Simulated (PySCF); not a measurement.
**HF···NH₃ (SMILES F.N): density, localisation and related maps**

The calculation's input:

```
{"job": {"kind": "inter", "xc": "wB97M-D3(BJ)", "basis": "def2-TZVPD", "pairs": false}, "charge": 0, "multiplicity": 1, "parts": [{"atoms": "0-1", "charge": 0, "multiplicity": 1}, {"atoms": "2-5", "charge": 0, "multiplicity": 1}]}
F      0.118303    -0.097862    -0.340434
H      0.726221    -0.479911     0.304794
N      1.756725    -1.133725     1.392361
H      2.457504    -1.705248     0.936053
H      2.238666    -0.414546     1.918206
H      1.261536    -1.720431     2.053068
```

Command:

```sh
OMP_NUM_THREADS=1 python cluster_run.py task.json out
```

Geometry: PBE0-D3(BJ)/def2-TZVPD.

All numbers below come from wB97M-D3(BJ)/def2-TZVPD, SCF density, gas phase (PySCF).

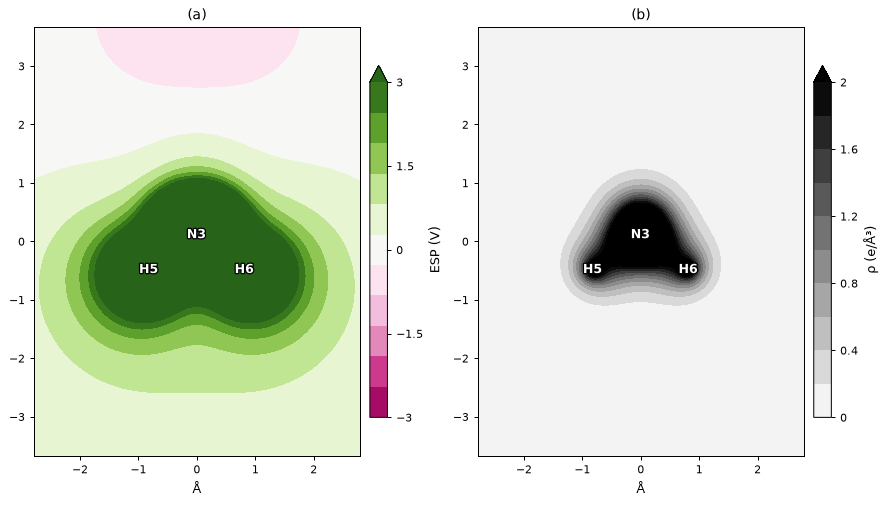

Figure 1. (a) molecular electrostatic potential; (b) total electron density on the plane of atoms H5, N3 and H6.

> Interpret the plot.

The plane passes through N and H nuclei. N–H (1.01 Å): the density is about 2.9 e/Å³ at the midpoint. Outside the dense part of the complex the potential is most negative (−0.4 V) near F1, which lies off the plane.

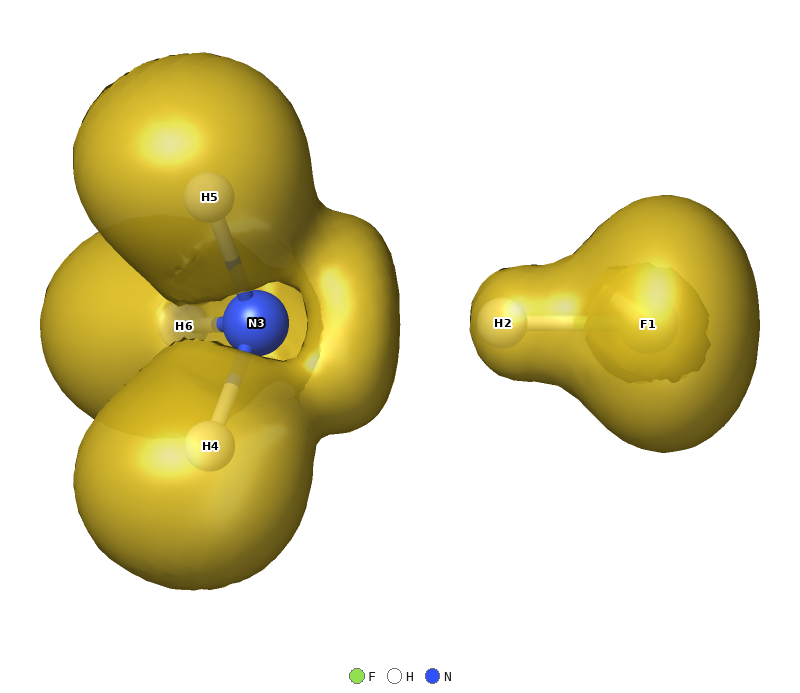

Figure 2. Isosurface of the electron localisation function at 0.75 (yellow), seen across its widest extent. Only the valence region is drawn (cores and ρ < 0.01 e/Å³ removed).

> What do the ELF domains correspond to?

At this value the surface marks out one joined region spread over several atoms (F, H), in which their bonds and any lone pairs are merged and one joined region spread over several atoms (H, N), in which their bonds and any lone pairs are merged. Along the contacts the grid gives the following. N3···H2 (1.63 Å): the ELF dips to about 0.30 between them: by its geometry a hydrogen bond between the two molecules, with no shared pair. F–H (0.97 Å): the ELF climbs to about 1 towards the hydrogen, as it does in any bond to H: a covalent bond by its length.

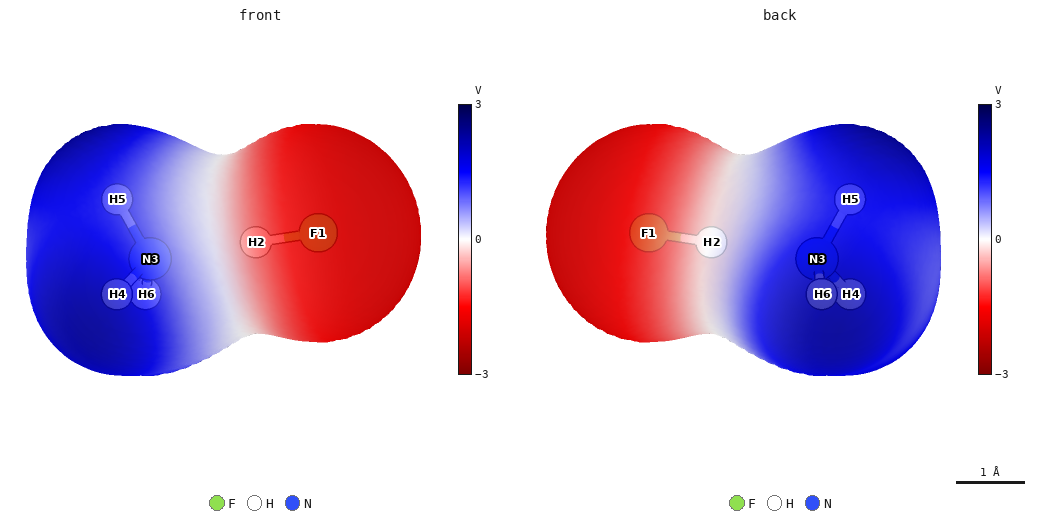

Figure 3. The electrostatic potential painted on the density surface at 0.002 e/bohr³, seen from the front and from behind; red is negative and blue positive.

> Describe the electrostatic potential map.

The most negative region (about −1.9 V) lies over F1, the most positive (about +2.3 V) over H4, H5 and H6.

The PySCF run behind this (6 atoms in its input) took 16 s of wall time on one thread of Arm Neoverse N1, with a peak memory of 0.5 GiB. The host was shared, so the time is rough.
